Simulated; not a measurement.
```
Ge Bi H
1.0
     4.72878    0.00000    0.00000
     0.00000    4.72878    0.00000
     0.00000    0.00000    4.72878
Ge Bi H
3 1 4
Direct
  0.00000 0.50000 0.50000
  0.50000 0.00000 0.50000
  0.50000 0.50000 0.00000
  0.00000 0.00000 0.00000
  0.50000 0.50000 0.50000
  0.50000 0.00000 0.00000
  0.00000 0.50000 0.00000
  0.00000 0.00000 0.50000
```

Space group Pm-3m; a structure generated by program, which may or may not match a known phase; computed without spin polarisation.

Method: DFT PBE, scalar-relativistic, plane waves, PAW.

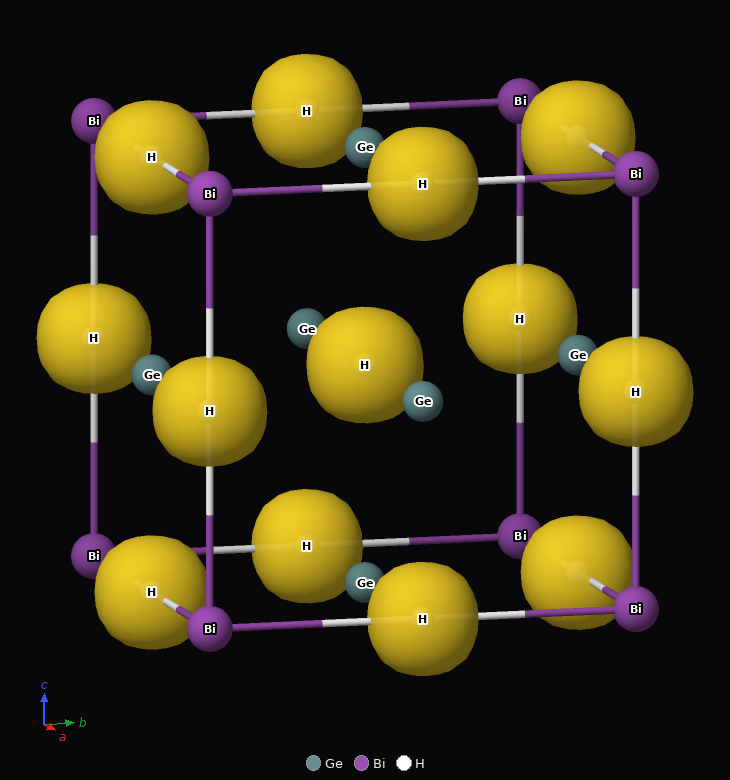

Ge₃BiH₄. Isosurface of the electron localisation function at 0.75 (yellow), seen slightly off an axis. Only the valence region is drawn (cores and ρ < 0.01 e/Å³ removed). Sticks mark near contacts.

Core electrons are frozen (PAW), and the valence fields are smoothed inside the atomic spheres.

**Describe the localisation domains.**

At this value the surface marks out four regions around hydrogen nuclei, counted in one cell of 8 atoms. Any copies at cell faces, edges or corners count once.

Values along some short contacts:
Bi–H (2.36 Å): the ELF climbs to about 1 towards the hydrogen. Ge–H (2.36 Å): the ELF climbs to about 1 towards the hydrogen.

The PBE cell relaxation behind this (8 atoms in its input) took 38 s of wall time on one thread of Arm Neoverse V1, with a peak memory of 0.43 GiB. Launch command: `dft run input.yaml --threads 1 --pin off --max-ram 2048MiB --backend cpu --events-out ev --progress --plain --runs-dir out`. The host was shared with other jobs. The program was a development build.
